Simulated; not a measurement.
## I(V) of Li(110) / 5.25 Å vacuum / Li(110)

How does Li(110) / 5.25 Å vacuum / Li(110) conduct as the bias rises, and where does the voltage fall?

Method: plane-wave DFT, PBE, PAW files; density and current solved under bias between two reservoirs (Landauer), atoms on ideal sites.

## 1. Starting point

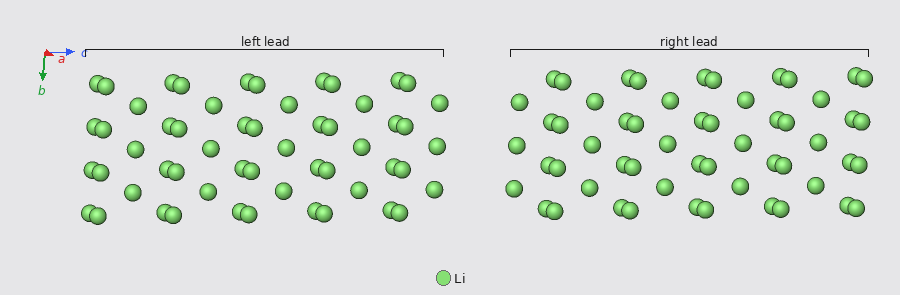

The starting structure, seen from the side, with the c axis across the page (lithium green). 1×3×1 cells are drawn. Some periodic images of atoms are drawn too.

The cell holds 20 atoms: 20 Li. Cell: a = 3.040 Å, b = 3.040 Å, c = 63.925 Å, α = 90.0°, β = 90.0°, γ = 109.5°. It derives from Li. Regions: left lead, 10 atoms (10 Li); right lead, 10 atoms (10 Li). Vacuum lies along c.

## 2. The bias sweep

The density is solved on a 7×7 mesh with one point along the slab's normal, since vacuum closes the cell; the transmission takes a finer 14×14 mesh, because tunnelling weighs small parts of the zone. The current is taken at 300 K, and the energy step of 0.036 eV resolves that Fermi function; the density is filled with the wider smearing of 0.1 eV, which the coarser mesh needs. The outer part of each lead acts as a reservoir.

Contents of input.yaml:

```yaml
crystal:
  lattice:
    - [1.755, -2.481944802, 0.0]
    - [1.755, 2.481944802, 0.0]
    - [0.0, 0.0, 63.9250064354]
  atoms:
    - { symbol: Li, position: [0.0, 0.0, 0.1095033132] }
    - { symbol: Li, position: [0.5, 0.5, 0.1483291959] }
    - { symbol: Li, position: [0.0, 0.0, 0.1871550786] }
    - { symbol: Li, position: [0.5, 0.5, 0.2259809613] }
    - { symbol: Li, position: [0.0, 0.0, 0.264806844] }
    - { symbol: Li, position: [0.5, 0.5, 0.3036327267] }
    - { symbol: Li, position: [0.0, 0.0, 0.3424586094] }
    - { symbol: Li, position: [0.5, 0.5, 0.3812844921] }
    - { symbol: Li, position: [0.0, 0.0, 0.4201103748] }
    - { symbol: Li, position: [0.5, 0.5, 0.4589362576] }
    - { symbol: Li, position: [0.5, 0.5, 0.5410637424] }
    - { symbol: Li, position: [0.0, 0.0, 0.5798896252] }
    - { symbol: Li, position: [0.5, 0.5, 0.6187155079] }
    - { symbol: Li, position: [0.0, 0.0, 0.6575413906] }
    - { symbol: Li, position: [0.5, 0.5, 0.6963672733] }
    - { symbol: Li, position: [0.0, 0.0, 0.735193156] }
    - { symbol: Li, position: [0.5, 0.5, 0.7740190387] }
    - { symbol: Li, position: [0.0, 0.0, 0.8128449214] }
    - { symbol: Li, position: [0.5, 0.5, 0.8516708041] }
    - { symbol: Li, position: [0.0, 0.0, 0.8904966868] }
kpoints:
  mp_grid: { grid: [7, 7, 1] }
hamiltonian:
  xc: pbe
scf:
  occupations: { method: fermi_dirac, width: 0.1 }
  max_iter: 80
output:
  current_voltage:
    leads: [[4, 6], [14, 16]]
    bias: [0.3, 0.6, 1.0, 1.5, 2.0, 2.5, 3.0]
    kmesh: [14, 14]
    de: 0.036
    electrode_ends: [9, 10]
  write_potential: true
  write_density: true
  volumetric_format: npy
  elf: true
```

Launch:

```console
> dft run input.yaml --threads 8 --pin off --max-ram 14336MiB --backend cpu --events-out ev --progress --plain --runs-dir out
```

Numbers of over 12 decimals in the logs are rounded to 6 here.

What it wrote:

```text
Engine: dft, aarch64-unknown-linux-gnu
Pseudopotentials: kind: paw
Pseudopotential: Li, paw, valence charge 3, recommended cutoff 420 eV (normal), Li.paw
Functional definition: PBE
  parameter kappa = 0.804
  parameter beta = 0.066725
  exchange = pbe_x(kappa = kappa, mu = beta*pi^2/3)
  correlation = pbe_c(beta = beta)
Crystal: 20 atoms, lattice volume = 556.891 Å³
Basis set: ecut = 420 eV, 10797 PW (Γ)
Bands: 50, of which v1, the nominal top of the filled ones, is band 30 counted from 1 (29 counted from 0)
Symmetry: 8 space group operations
Space group: Cmmm (ITA 65), of the structure as read, at distance tolerance 8.2e-5 Å
k-points: 16 of 49
Non-local potential: Li, projectors of the file, l = 0: 3, l = 1: 2, l = 2: 1
PAW form: soft (Blöchl's): semilocal exchange-correlation on the pseudo side does not see the compensation charge
PAW one-centre angular grid: Li, 110 points (default); XC on 64 Gauss nodes
Initial density: superposition of atomic densities (neutral atoms: chi_scale 0, normalization atom), corrected by the library's trained network
Initial wavefunctions: pseudopotential atomic-orbital guess
Functional: x = pbe(κ = 0.804, μ = 0.219515), c = pbe(β = 0.066725)
SCF iter   1: F=—  HF=-4092.898730 eV  |F-HF|=—  |Δ(HF+E_count)|=         —  Δρ=9.07e-4  dr2=3.41e-1  ethr=1.77e-3  ⟨swp⟩=12.8  Hψ=5216  notcnv=0  defer=15
preconditioner: auto → LDOS  [metal: Δε(μ)=0.044 eV  Ē_g=3.686 eV  σ=0.100 eV  W_gap=0.11  n_scr=38 (ndim 8)  ℏωp=7.0 eV  f_vac=0.165  D(μ)=9.94/eV (n_scr^D=36)  β→1.0]
SCF iter   2: F=—  HF=-4092.899504 eV  |F-HF|=—  |Δ(HF+E_count)|=   7.74e-4  Δρ=4.94e-4  dr2=2.43e-2  ethr=5.69e-4  ⟨swp⟩=1.9  Hψ=977  notcnv=0  defer=22
SCF iter   3: F=—  HF=-4092.899825 eV  |F-HF|=—  |Δ(HF+E_count)|=   3.21e-4  Δρ=1.83e-4  dr2=1.47e-3  ethr=4.05e-5  ⟨swp⟩=1.4  Hψ=802  notcnv=0  defer=22
SCF iter   4: F=—  HF=-4092.900081 eV  |F-HF|=—  |Δ(HF+E_count)|=   2.56e-4  Δρ=5.75e-5  dr2=1.16e-4  ethr=2.45e-6  ⟨swp⟩=1.6  Hψ=870  notcnv=0  defer=22
SCF iter   5: F=—  HF=-4092.900105 eV  |F-HF|=—  |Δ(HF+E_count)|=   2.44e-5  Δρ=1.41e-5  dr2=8.04e-6  ethr=1.93e-7  ⟨swp⟩=1.9  Hψ=888  notcnv=0  defer=22
SCF iter   6: F=—  HF=-4092.900116 eV  |F-HF|=—  |Δ(HF+E_count)|=   1.13e-5  Δρ=2.07e-6  dr2=7.48e-8  ethr=1.67e-10  ⟨swp⟩=18.6  Hψ=3629  notcnv=0
SCF iter   7: F=-4092.900116 eV  HF=-4092.900116 eV  |F-HF|=9.05e-11  |Δ(HF+E_count)|=   3.35e-8  Δρ=4.34e-7  dr2=2.64e-9  ethr=1.25e-10  ⟨swp⟩=1.8  Hψ=1991  notcnv=0
SCF 1 converged in 7 iterations: F = -4092.900116 eV  dr2 = 2.64e-9
  greatest PAW one-centre occupation: 1.000 electrons in one spin orbital (limit 2), on the Li atom at site 19 (counted from 0), in its partial waves of l = 0
bias +0 V, iteration  1: dr2 1.35e-2 eV, mean Fermi level -0.0121 eV
bias +0 V, iteration  2: dr2 4.07e-5 eV, mean Fermi level -0.0098 eV
bias +0 V, iteration  3: dr2 1.80e-6 eV, mean Fermi level -0.0093 eV
bias +0 V, iteration  4: dr2 2.92e-7 eV, mean Fermi level -0.0092 eV
bias +0 V, iteration  5: dr2 9.72e-8 eV, mean Fermi level -0.0090 eV
bias +0.3 V, iteration  1: dr2 3.16e1 eV, mean Fermi level -0.0158 eV
bias +0.3 V, iteration  2: dr2 2.22e-1 eV, mean Fermi level -0.0125 eV
bias +0.3 V, iteration  3: dr2 3.11e-2 eV, mean Fermi level -0.0102 eV
bias +0.3 V, iteration  4: dr2 8.65e-4 eV, mean Fermi level -0.0103 eV
bias +0.3 V, iteration  5: dr2 1.02e-5 eV, mean Fermi level -0.0103 eV
bias +0.3 V, iteration  6: dr2 2.73e-7 eV, mean Fermi level -0.0103 eV
bias +0.3 V, iteration  7: dr2 8.70e-8 eV, mean Fermi level -0.0103 eV
bias +0.6 V, iteration  1: dr2 1.35e-2 eV, mean Fermi level -0.0139 eV
bias +0.6 V, iteration  2: dr2 9.88e-5 eV, mean Fermi level -0.0142 eV
bias +0.6 V, iteration  3: dr2 1.52e-5 eV, mean Fermi level -0.0144 eV
bias +0.6 V, iteration  4: dr2 1.68e-6 eV, mean Fermi level -0.0145 eV
bias +0.6 V, iteration  5: dr2 4.02e-8 eV, mean Fermi level -0.0145 eV
bias +1 V, iteration  1: dr2 5.90e-2 eV, mean Fermi level -0.0209 eV
bias +1 V, iteration  2: dr2 1.40e-3 eV, mean Fermi level -0.0215 eV
bias +1 V, iteration  3: dr2 3.74e-4 eV, mean Fermi level -0.0218 eV
bias +1 V, iteration  4: dr2 1.97e-6 eV, mean Fermi level -0.0219 eV
bias +1 V, iteration  5: dr2 2.65e-7 eV, mean Fermi level -0.0219 eV
bias +1 V, iteration  6: dr2 4.94e-8 eV, mean Fermi level -0.0220 eV
bias +1.5 V, iteration  1: dr2 1.79e-1 eV, mean Fermi level -0.0316 eV
bias +1.5 V, iteration  2: dr2 1.79e-2 eV, mean Fermi level -0.0333 eV
bias +1.5 V, iteration  3: dr2 6.74e-4 eV, mean Fermi level -0.0333 eV
bias +1.5 V, iteration  4: dr2 1.23e-4 eV, mean Fermi level -0.0343 eV
bias +1.5 V, iteration  5: dr2 7.09e-6 eV, mean Fermi level -0.0342 eV
bias +1.5 V, iteration  6: dr2 1.17e-6 eV, mean Fermi level -0.0343 eV
bias +1.5 V, iteration  7: dr2 1.10e-7 eV, mean Fermi level -0.0343 eV
bias +1.5 V, iteration  8: dr2 3.76e-9 eV, mean Fermi level -0.0343 eV
bias +2 V, iteration  1: dr2 1.34e-1 eV, mean Fermi level -0.0482 eV
bias +2 V, iteration  2: dr2 3.94e-2 eV, mean Fermi level -0.0504 eV
bias +2 V, iteration  3: dr2 5.10e-3 eV, mean Fermi level -0.0530 eV
bias +2 V, iteration  4: dr2 3.21e-4 eV, mean Fermi level -0.0541 eV
bias +2 V, iteration  5: dr2 1.33e-5 eV, mean Fermi level -0.0545 eV
bias +2 V, iteration  6: dr2 3.83e-6 eV, mean Fermi level -0.0544 eV
bias +2 V, iteration  7: dr2 7.74e-7 eV, mean Fermi level -0.0544 eV
bias +2 V, iteration  8: dr2 1.03e-7 eV, mean Fermi level -0.0544 eV
bias +2 V, iteration  9: dr2 1.08e-8 eV, mean Fermi level -0.0544 eV
[...]
bias +2.5 V, iteration  8: dr2 4.30e-7 eV, mean Fermi level -0.0697 eV
bias +2.5 V, iteration  9: dr2 4.16e-8 eV, mean Fermi level -0.0697 eV
bias +3 V, iteration  1: dr2 1.64e-1 eV, mean Fermi level -0.0797 eV
bias +3 V, iteration  2: dr2 2.12e-2 eV, mean Fermi level -0.0804 eV
bias +3 V, iteration  3: dr2 5.19e-4 eV, mean Fermi level -0.0790 eV
bias +3 V, iteration  4: dr2 7.26e-4 eV, mean Fermi level -0.0802 eV
bias +3 V, iteration  5: dr2 2.46e-4 eV, mean Fermi level -0.0788 eV
bias +3 V, iteration  6: dr2 4.63e-5 eV, mean Fermi level -0.0792 eV
bias +3 V, iteration  7: dr2 5.03e-6 eV, mean Fermi level -0.0791 eV
bias +3 V, iteration  8: dr2 1.51e-6 eV, mean Fermi level -0.0791 eV
bias +3 V, iteration  9: dr2 3.95e-7 eV, mean Fermi level -0.0791 eV
bias +3 V, iteration 10: dr2 3.79e-8 eV, mean Fermi level -0.0791 eV
transmission: 205 of 1995 steps passed
transmission: 399 of 1995 steps passed
[...]
transmission: 1995 of 1995 steps passed
WARN: The output density's exchange-correlation potential varies sharply where the density is thin. Do not read a vacuum level from v_tot or v_xc, or from such a field of the output density. On a cell that repeats whose density bears no net charge and no dipole along the vacuum's axis use v_es (v_loc + v_h of the components); under efield.dipole_correction with no amplitude use v_es + v_field, which holds any externa [...]
SCF converged after 7 iterations
Free energy (F): -4092.900116 eV
Harris-Foulkes:  -4092.900116 eV  (|F-HF|=9.05e-11)
Internal energy: -4092.576471 eV  (E = F + TS)
E sigma→0 (E₀):  -4092.738294 eV
Entropy (-TS):   -0.323646 eV (-16.182 meV/atom)
Fermi energy:    -0.008101 eV
--- Per-component energies (eV) ---
  E_band       = -1895.491062
  E_kinetic    = 418.383884
  E_local      = -13372.885070  (includes V_loc(G=0)·N_el)
  E_nonlocal   = -665.529847
  E_hartree    = 6115.993917
  E_xc         = -198.022068
  E_vxc        = -254.796334  (∫ρ·V_xc dr)
  E_paw        = -420.003410  (= ΣΔE_a)
  E_vpaw       = -252.649851  (= ΣTr[D̂ρ^β])
  E_aug_tail   = 0.000246  (compensation charges beyond the density's cutoff)
  E_ewald      = 4029.485876
  E_smearing   = -0.323646  (= −TS)
  E_closure    = 0.000000  (closes the sum)
  Σ components = -4092.900116   (vs F -4092.900116, Δ=0.00e0)
--- Band table (eV; the first three rows and the last of 16) ---
  k-point 0: bands = [... 26 lower, -2.8961, -2.8775, -2.5396, -2.5090, -2.1112, -2.0622, -1.6124, -1.5333, ... 16 higher]
  k-point 1: bands = [... 26 lower, -2.6112, -2.5933, -2.2535, -2.2239, -1.8223, -1.7751, -1.3182, -1.2424, ... 16 higher]
  k-point 2: bands = [... 26 lower, -1.7675, -1.7515, -1.4139, -1.3878, -0.9856, -0.9446, -0.4806, -0.4161, ... 16 higher]
  k-point 15: bands = [... 26 lower, 0.4157, 0.4289, 0.8212, 0.8418, 1.3117, 1.3426, 1.8871, 1.9330, ... 16 higher]
--- Current–voltage curve ---
  leads      : [4, 6] from 7.00 to 29.34 and [14, 16] from 34.59 to 56.93 Å, reservoirs outside 21.21 and 42.71
  electrodes : end at 29.34 and 34.59 Å
  density    : 110 bands, filled at a thermal energy of 1.000e-1 eV; current at 300 K
  bias (V)   current (A)   every other point   every other energy   edges, levels   drop (V)   electrons moved   misfit (meV)   iterations
        +0      0.0000e0            0.0000e0             0.0000e0        0.0000e0     +0.000            0.00e0           16.5   5
      +0.3     4.5722e-6           4.5610e-6            4.5723e-6      6.9490e-11     +0.251           3.96e-3           19.8   7
      +0.6     8.3965e-6           8.6444e-6            8.3959e-6      2.0336e-10     +0.509           6.81e-3           31.2   5
        +1     1.1323e-5           1.1090e-5            1.1324e-5       1.4683e-9     +0.874           9.07e-3           44.9   6
      +1.5     1.0710e-5           1.0704e-5            1.0710e-5      3.0788e-11     +1.355           1.22e-2           55.7   8
        +2     6.9208e-6           6.9472e-6            6.9207e-6      8.7235e-11     +1.851           1.16e-2          112.1   9
      +2.5     4.2636e-6           4.2224e-6            4.2631e-6      1.0780e-10     +2.361           1.33e-2          155.4   9
        +3     2.9707e-6           3.0559e-6            2.9722e-6      3.4504e-10     +2.863           1.99e-2          178.4   10
  At 0 V the conductance is 1.5464e-5 S, 1.7751e14 S/m².
```

Wall time 16 min (8 threads of Arm Neoverse N1, shared host); peak memory 3.5 GiB; 1.7 h of CPU time.

Numbers from this step:

| Quantity | Value |
| --- | --- |
| free energy | -4092.9001 eV |
| energy at zero smearing | -4092.7383 eV |
| Fermi energy | -0.008101 eV |
| conductance at 0 V | 1.78e14 S/m² |
| conductance at 0 V per cell | 0.1996 G₀ |
| current at 0.3 V | 4.57e-6 A |
| voltage drop at 0.3 V | 0.2510 V |
| current at 0.6 V | 8.40e-6 A |
| voltage drop at 0.6 V | 0.5092 V |
| current at 1 V | 1.13e-5 A |
| voltage drop at 1 V | 0.8736 V |
| current at 1.5 V | 1.07e-5 A |
| voltage drop at 1.5 V | 1.355 V |
| current at 2 V | 6.92e-6 A |
| voltage drop at 2 V | 1.851 V |
| current at 2.5 V | 4.26e-6 A |

Cell area 8.712 Å². The current through one cell, I by bias:

| bias (V) | current through one cell, I (μA) |
| --- | --- |
| 0.00 | 0 |
| 0.30 | 4.57 |
| 0.60 | 8.40 |
| 1.00 | 11.3 |
| 1.50 | 10.7 |
| 2.00 | 6.92 |
| 2.50 | 4.26 |
| 3.00 | 2.97 |

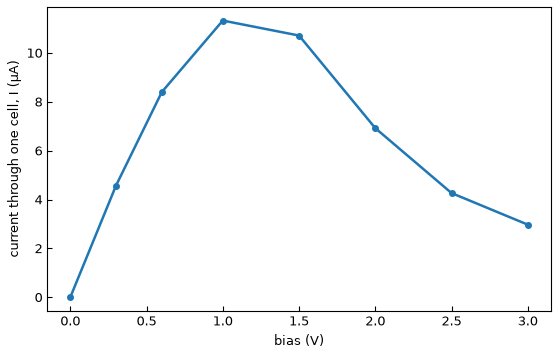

Current through one cell, I, plotted against bias.

Curves for up to five of the biases; the window between the two Fermi levels is ±V/2. The transmission per spin, zone mean by energy, zero at the mean Fermi level; read off at these points:

| energy (eV) | 0 V | 0.6 V | 1.5 V | 2 V | 3 V |
| --- | --- | --- | --- | --- | --- |
| -1.5 | - | - | - | - | 0.00498 |
| -1.0 | - | - | 0.0416 | 0.0288 | 0.00948 |
| -0.5 | - | 0.109 | 0.0845 | 0.0435 | 0.0113 |
| 0.0 | 0.200 | 0.192 | 0.0913 | 0.0485 | 0.0132 |
| 0.5 | - | 0.190 | 0.0914 | 0.0477 | 0.0162 |
| 1.0 | - | - | 0.0915 | 0.0420 | 0.0132 |
| 1.5 | - | - | - | - | 0.0329 |

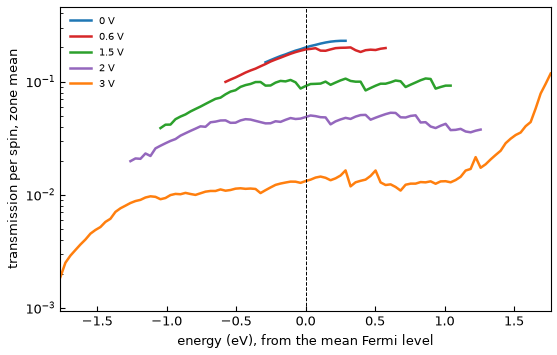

Transmission per spin, zone mean against energy.

Open channels of the leads at 0 V, zone mean against energy, zero at the Fermi level:

| energy (eV) | channels left | channels right |
| --- | --- | --- |
| -0.288 | 0.770 | 0.770 |
| -0.252 | 0.801 | 0.801 |
| -0.216 | 0.821 | 0.821 |
| -0.180 | 0.821 | 0.821 |
| -0.144 | 0.801 | 0.801 |
| -0.108 | 0.821 | 0.821 |
| -0.072 | 0.821 | 0.821 |
| -0.036 | 0.842 | 0.842 |
| 0.000 | 0.883 | 0.883 |
| 0.036 | 0.883 | 0.883 |
| 0.072 | 0.862 | 0.862 |
| 0.108 | 0.883 | 0.883 |
| 0.144 | 0.883 | 0.883 |
| 0.180 | 0.903 | 0.903 |
| 0.216 | 0.903 | 0.903 |
| 0.252 | 0.903 | 0.903 |
| 0.288 | 0.883 | 0.883 |

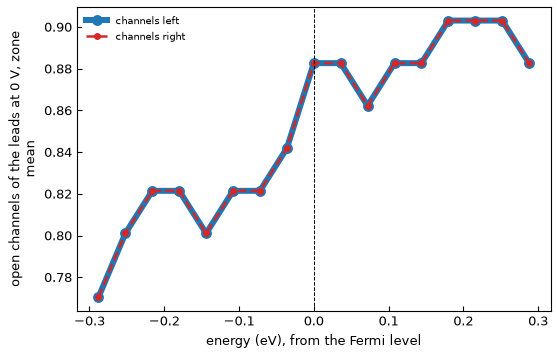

Open channels of the leads at 0 V, zone mean, plotted against energy.

The Hartree potential energy less that at 0 V, planar mean (0.3 V) oscillates, so the rows of the table below give means over windows of 10 Å about each position, cut where the curve ends. Its maxima inside the range that stand out by 2 % of the span (Å: eV): 6.1: 0.152, 16.8: 0.137, 19.3: 0.134, 24.5: 0.135, 29.4: 0.140, 36.0: -0.121, 38.3: -0.122, 40.9: -0.121, 43.3: -0.117, 45.8: -0.124. Its minima: 15.6: 0.130, 18.1: 0.124, 20.8: 0.121, 27.9: 0.126, 34.6: -0.145, 37.1: -0.133, 39.6: -0.138, 42.0: -0.132, 44.8: -0.135, 57.7: -0.155.

The Hartree potential energy less that at 0 V, planar mean by z; means over each step:

| z (Å) | 0.3 V (eV) | 0.6 V (eV) | 1 V (eV) | 1.5 V (eV) | 2 V (eV) | 2.5 V (eV) | 3 V (eV) |
| --- | --- | --- | --- | --- | --- | --- | --- |
| 10 | 0.145 | 0.289 | 0.480 | 0.721 | 0.953 | 1.19 | 1.43 |
| 20 | 0.130 | 0.261 | 0.442 | 0.675 | 0.905 | 1.14 | 1.38 |
| 30 | 0.0537 | 0.117 | 0.207 | 0.339 | 0.512 | 0.673 | 0.809 |
| 40 | -0.127 | -0.255 | -0.431 | -0.666 | -0.909 | -1.16 | -1.42 |
| 50 | -0.140 | -0.287 | -0.488 | -0.749 | -1.02 | -1.29 | -1.55 |
| 60 | -0.109 | -0.222 | -0.373 | -0.566 | -0.765 | -0.959 | -1.15 |

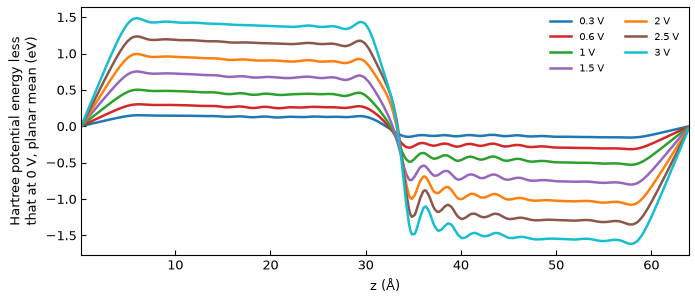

Hartree potential energy less that at 0 V, planar mean against z.

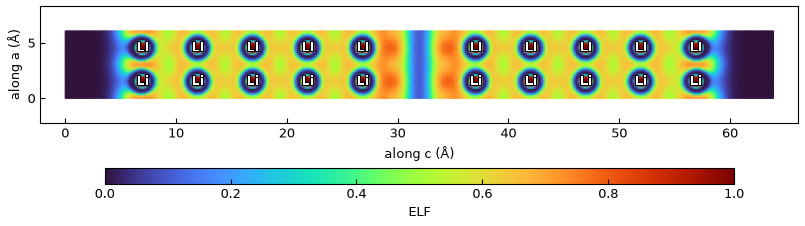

ELF in the ca plane at fractional y = 0.000, with atoms of Li within 0.2 Å of it. It is the smooth field of the valence electrons, not physical close to the nuclei. The map starts off the cell's origin, so that atoms lie inside it.

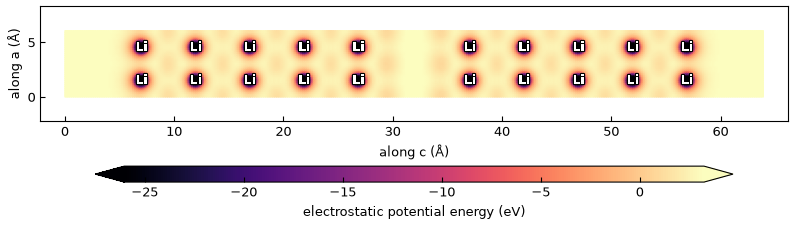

Electrostatic potential energy in the ca plane at fractional y = 0.000, with atoms of Li within 0.2 Å of it. With pseudopotentials it is smooth inside the atoms' cores, unlike the true potential. The map starts off the cell's origin, so that atoms lie inside it.

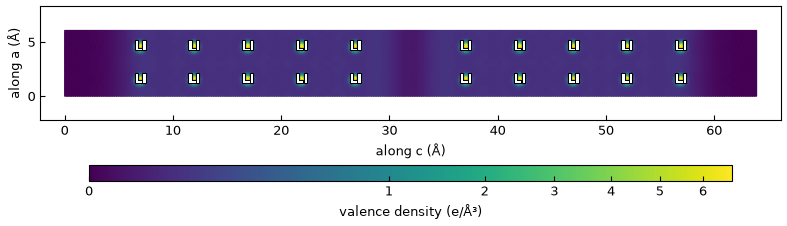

Valence density in the ca plane at fractional y = 0.000, with atoms of Li within 0.2 Å of it. It is the smooth field of the valence electrons, not physical close to the nuclei. The map starts off the cell's origin, so that atoms lie inside it. The colour scale is stretched toward low values.

The biased cycles converged, and the potential of a lead differs from one period to the next by at most 178 meV, more than the few hundredths of an eV wanted.

By hand: at 3 V the transmission averages 0.0128 per spin between −V/2 and V/2, so I ≈ G0 T V = 7.748×10⁻⁵ S × 0.0128 × 3 V = 3.0e-6 A, against 3.0e-6 A from the program's sum.

## 3. Slope of the curve

This step: plane-wave DFT, PBE, PAW files; density and current solved under bias between two reservoirs (Landauer), differences of the sweep.

dI/dV by differences against bias:

| bias (V) | dI/dV by differences (G0 a cell) |
| --- | --- |
| 0.15 | 0.197 |
| 0.45 | 0.165 |
| 0.80 | 0.0944 |
| 1.25 | -0.0158 |
| 1.75 | -0.0978 |
| 2.25 | -0.0686 |
| 2.75 | -0.0334 |

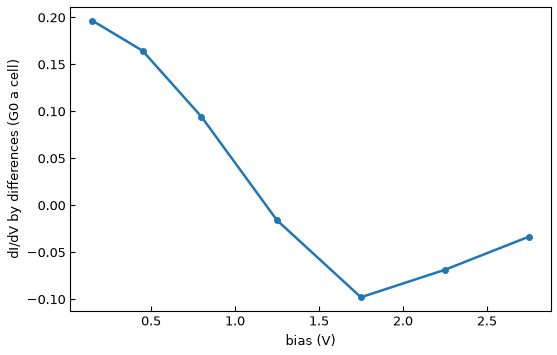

dI/dV by differences against bias.

[end of part 1 of 2]

[Logs are printed without paths, hosts, clocks, repeated set-up lines and the standing remarks that a program may print on its own settings, such as how far it seeks lower states.]

[Hosts, paths, dates, database ids (printed as entryN), source tags and the programs' standing remarks are cut or masked in the printed files.]
